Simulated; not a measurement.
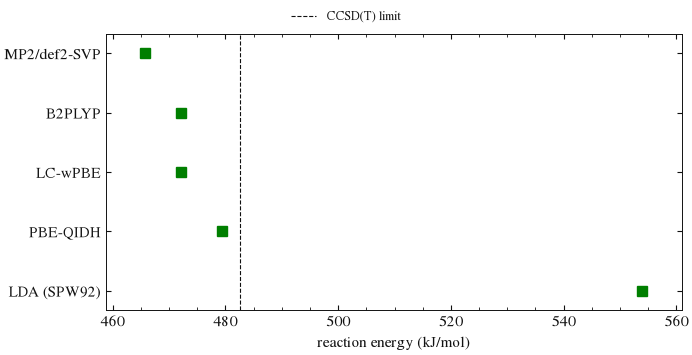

Electronic reaction energy of CH₇BSSi (BS[SiH2]C) → BSiH₅S (BS[SiH3]) + CH₂ ([CH2]) [triplet] (SMILES in brackets) at several levels (functionals in def2-TZVPP unless a basis is named), isolated molecules at PBE0-D4 triple-zeta geometries, minima by their frequencies, no zero-point or thermal terms. The line is frozen-core CCSD(T) at the basis limit (MP2 extrapolated from triple and quadruple zeta, plus CCSD(T) less MP2 in a smaller set). B2PLYP and PBE-QIDH hold a correlation term that converges slowly with the basis, so part of the distance to the limit is basis error. No dispersion term is added to B2PLYP and PBE-QIDH. The distance of MP2/def2-SVP to the limit includes basis error. The limit lies 13.0 kJ/mol from CCSD(T)/def2-TZVPP, so the line itself is uncertain by a part of that.

### Which level comes closest to the line (CCSD(T) limit), and which misses most?

Closest PBE-QIDH (479.5 kJ/mol), against 482.7 kJ/mol; farthest LDA (SPW92) (553.9 kJ/mol).

### What do zero-point energy and temperature add?

Zero-point change −31.0 kJ/mol; at 298.15 K and 1 bar the CCSD(T) limit plus thermal terms gives an enthalpy of reaction of 457.4 and a free energy of 410.6 kJ/mol (harmonic PBE0-D4 modes, ideal gas).

Note: one conformer of each flexible molecule; other spin states of the triplet species weren't compared here.
